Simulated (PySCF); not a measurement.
**C₆H₁₀FO (SMILES C[C](CF)CC(C)=O) (doublet): density, localisation and related maps**

Input file:

```
{"job": {"kind": "epr", "basis": "pcH-1"}, "charge": 0, "multiplicity": 2}
C     -1.506733     1.137058     0.830301
C     -0.945566    -0.094818     0.230462
C     -1.312047    -0.485965    -1.146295
F     -0.707947     0.333089    -2.118196
C      0.180188    -0.761825     0.922588
C      1.361036     0.156883     0.570941
C      2.177745    -0.282400    -0.609381
O      1.540392     1.190192     1.167002
H     -0.691915     1.791913     1.157844
H     -2.095204     0.907243     1.723280
H     -2.134773     1.674622     0.125038
H     -0.991651    -1.503240    -1.392621
H     -2.387756    -0.373980    -1.323737
H      0.350784    -1.776555     0.568277
H      0.039487    -0.746167     2.004319
H      2.502944    -1.313523    -0.490653
H      3.041716     0.367557    -0.721475
H      1.570539    -0.213768    -1.509350
```

Command:

```sh
OMP_NUM_THREADS=1 python probes_run.py task.json out
```

Geometry: GFN2-xTB.

The calculation used UKS B3LYP, pcH-1 on C F H O, non-relativistic, mean-field spin-orbit, GIAO (PySCF).

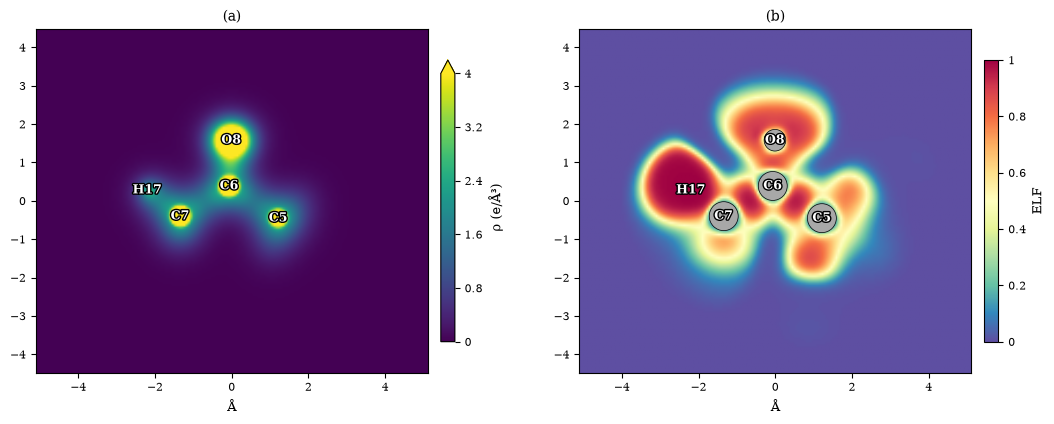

Figure 1. (a) electron density; (b) ELF on the plane of atoms C6, C7 and H17. Grey discs cover the atomic cores in the ELF map.

Read the bonding off the picture.

Answer.
- The plane passes through C, O and H nuclei.
- C–O (1.21 Å): ρ at the midpoint is about 3.3 e/Å³; the ELF peaks at about 0.85 between the atoms (a short, multiple covalent bond).
- C–C (1.50 Å): ρ is about 1.8 e/Å³ halfway; the ELF peaks at about 0.95 between the atoms (a shared electron pair).
- C–H (1.09 Å): ρ is about 2 e/Å³ halfway; the ELF climbs to about 1 towards the hydrogen, as it does in any bond to H; a covalent bond by its length.
- C–C (1.54 Å): ρ is about 1.6 e/Å³ halfway; the ELF peaks at about 0.95 between the atoms, as expected for localised, covalent bonding.
- The ELF also peaks beside O8, away from the bonds: non-bonding electrons, paired or unpaired.

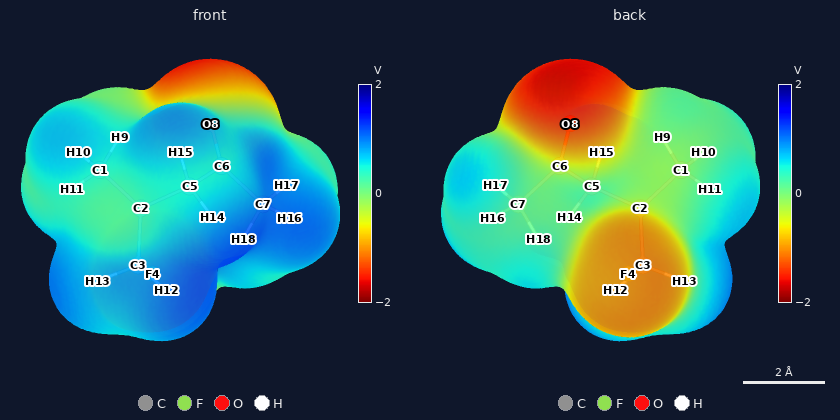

Figure 2. The electrostatic potential painted on the density surface at 0.002 e/bohr³, seen from the front and from behind; the colour scale runs from red (negative) to blue (positive).

Describe the electrostatic potential map.

Answer. The most negative region (about −1.7 V) lies over O8, the most positive (about +1.2 V) over H12 and H14. O8 is a likely acceptor of a hydrogen bond.

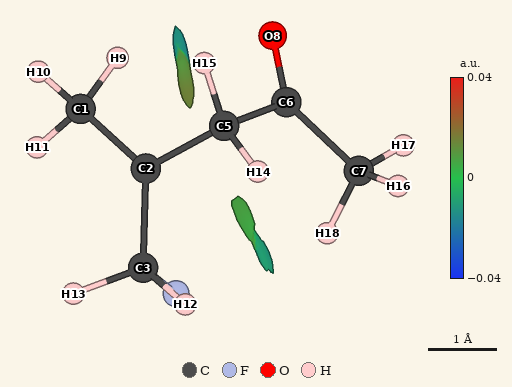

Figure 3. Non-covalent interaction (NCI) plot: the surface where the reduced density gradient is 0.5, for densities under 0.05 a.u., coloured by sign(λ₂)ρ; seen across its widest extent.

Which non-covalent interactions does the plot reveal?

Answer. Between H18 on one side and F4 on the other: a weakly attractive contact (blue-green); between H9 and C1 on one side and O8 on the other: a weak contact, attractive (blue-green) on one side and crowded (olive to red) on the other; between H18 and C7 on one side and F4 and C3 on the other: a weak contact (green).

Run time: the PySCF run behind this (18 atoms in its input) took 1.7 min (wall time) on one thread of Arm Neoverse V1, with a peak memory of 0.96 GiB. The host was shared, so the time is rough.
